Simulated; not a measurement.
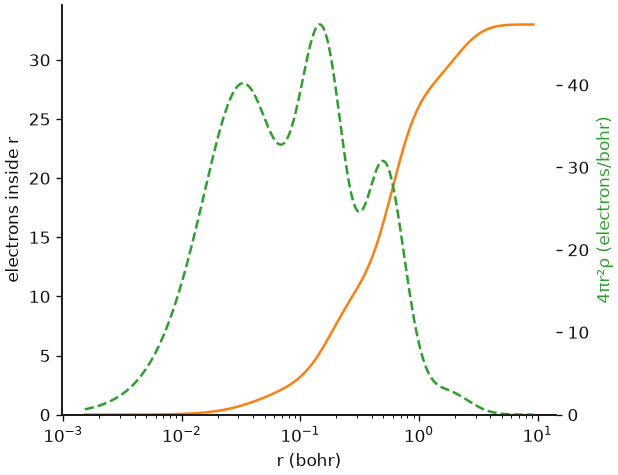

A free As atom in the configuration [Ar] 3d10 4s2 4p3 (high spin). The calculation used the in-house radial solver at this level: non-relativistic Kohn-Sham, PBE, spin-polarised, spherical densities, point nucleus.

```
Z 33
configuration [Ar] 3d10 4s2 4p3
relativity non-relativistic
functional pbe,pbe
spin polarised
nucleus point
```

Launched within a batch that task.json describes:
```bash
python run_ks.py task.json out
```

The plot shows the number of electrons inside radius r (solid) and the radial density 4πr²ρ (dashed).

Question: Describe it and give its main numbers.

Answer: The count levels off at 33 electrons. Half of them lie within 0.509 bohr, 90 % within 1.84 bohr and 99 % within 3.92 bohr. The radial density has minima at 0.0684 and 0.315 bohr, where the count stands at 2.1 and 11.0; these part the shells that the density resolves.

Time and hardware: the run behind this took 0.22 s of wall time on one thread of Intel Xeon Platinum 8488C. The host was shared with other jobs, which can slow a run.
